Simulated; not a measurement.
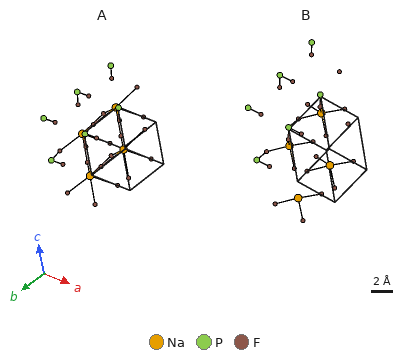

Two geometries of a crystal of NaPF₆ (built on the LaAlH6-166 type type), drawn at one scale. One is the start of a relaxation, the other its converged end. The picture is a ball-and-stick view of the cell of the calculation, repeated 1 × 2 × 2 with one cell outlined, seen from a free direction.

Theory: DFT, PBEsol, plane waves, PAW. (plane-wave cutoff 420 eV; k-point mesh 4 × 4 × 4; occupations fermi dirac; smearing width 0.05 eV; no spin polarisation; cell and atoms relaxed; force threshold 0.01 eV/Å; at most 120 steps)

**Which one is relaxed?**

Structure B is the relaxed one. Case: shaken. After 48 accepted moves (66 points after the start) the energy has fallen by 157 meV per atom. Largest force component: 6.7 eV/Å at the start, 0.0012 eV/Å at the end. The pressure goes from 7.52 to 0.01 GPa. The line search rejected the trial steps at points 17, 61, 64 of the run, counted from 0. At 15 points the geometry stayed and the basis and grid were re-selected for the new cell (energy shift of 4.1 meV per atom at most each time). The atom that moves furthest relative to the cell is the Na atom (1.53 Å along [1 1 −1]). Largest moves by element: Na 1.53 Å, F 0.76 Å, P 0.34 Å. The volume changes by +16.7 %, with a 4.766 → 4.881 Å (+2.4 %), b 4.678 → 4.952 Å (+5.9 %), c 4.718 → 5.584 Å (+18.4 %), α 101.9° → 112.8°, β 101.7° → 111.1°, γ 100.9° → 91.1°. Among the contacts that change: F–Na 2.946 → 4.520 Å, F–Na 2.538 → 3.849 Å, F–Na 2.512 → 3.652 Å, F–Na 2.785 → 3.466 Å. Near contacts open, among them: F–Na (2.51 → 3.65 Å), F–Na (2.54 → 3.85 Å). Bond angles that change, for instance: Na–F–P 94.0° → 146.4°, F–P–F 163.3° → 179.4°, Na–F–P 96.2° → 108.0°. The space group stays P1 (No. 1).

Cost: the PBEsol relaxation behind this (8 atoms in its input) took 3.7 min of wall time on 4 threads of Arm Neoverse V1, with a peak memory of 0.45 GiB. Command: `dft run input.yaml --threads 4 --pin off --max-ram 4608MiB --backend cpu --events-out ev --progress --plain --runs-dir out`. The host was shared with other jobs. The program was a development build.
